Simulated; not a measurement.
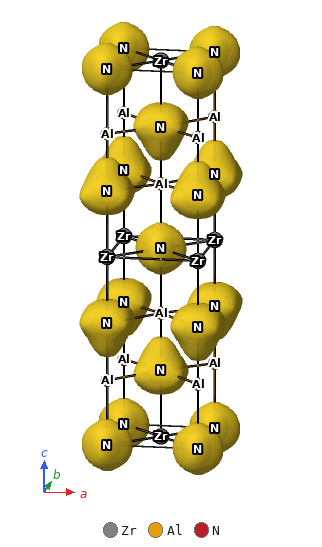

*ZrAl2N3. Isosurface of the electron localisation function at 0.75 (yellow), seen slightly off an axis. Only the valence region is drawn (cores and ρ < 0.01 e/Å³ removed). Sticks mark near contacts.*

Space group I4/mmm; a structure generated by program, which may or may not match a known phase; computed without spin polarisation.

Method: DFT PBE, scalar-relativistic, plane waves, PAW.

Core electrons are frozen (PAW), and the valence fields are smoothed inside the atomic spheres.

The calculation's input:

```
crystal:
  lattice:
    - [-1.5357888276, 1.5357888276, 6.4242331623]
    - [1.5357888276, -1.5357888276, 6.4242331623]
    - [1.5357888276, 1.5357888276, -6.4242331623]
  atoms:
    - { symbol: Zr, position: [0.5, 0.5, 0.0] }
    - { symbol: Al, position: [0.8280453558, 0.8280453558, 0.0] }
    - { symbol: Al, position: [0.1719546442, 0.1719546442, 0.0] }
    - { symbol: "N", position: [0.676171034, 0.676171034, 0.0] }
    - { symbol: "N", position: [0.323828966, 0.323828966, 0.0] }
    - { symbol: "N", position: [0.0, 0.0, 0.0] }
basis:
  ecutwfc: 420
kpoints:
  mp_grid: { grid: [18, 18, 18] }
hamiltonian:
  xc: pbe
scf:
  occupations: { method: gaussian, width: 0.1 }
output:
  forces: true
  stress: true
  eigenvalues: true
  write_density: true
  write_potential: true
  elf: true
  volumetric_format: npy
relax:
  adjacent_minimum: "off"
  f_tol: 0.01
  max_steps: 80
  cell: { stress_tol: 0.05 }
```

Run with:

```sh
dft run input.yaml --threads 1 --pin off --max-ram 2560MiB --backend cpu --events-out ev --progress --plain --runs-dir out
```

Below, planes, directions and counts refer to the conventional cell (a = 3.07 Å, b = 3.07 Å, c = 12.85 Å, α = 90.00°, β = 90.00°, γ = 90.00°).

The fields are those of the run's last geometry, not of the input's.

Q: Describe the localisation domains.

A: At this value the surface marks out four regions on N in which the atom's valence shell and bonds are merged and two regions wrapped around N (the valence shell of each), counted in one cell of 12 atoms. Regions shared between cells count once.

Values along some short contacts:
Al–N (1.95 Å): the ELF peaks at about 0.90 in the valence shell of N, 0.7 Å from its nucleus, and is about 0.85 at the midpoint. Zr–N (2.17 Å): the ELF peaks at about 0.80 in the valence shell of N, 0.6 Å from its nucleus, and drops to about 0.20 between the two atoms: no shared electron pair shows on this line.

Cost: the PBE cell relaxation behind this (6 atoms in its input) took 6.2 min of wall time on one thread of Intel Xeon at 2.5 GHz (Skylake/Cascade Lake), with a peak memory of 0.82 GiB. The host was shared, so the time is rough. The program was a development build.
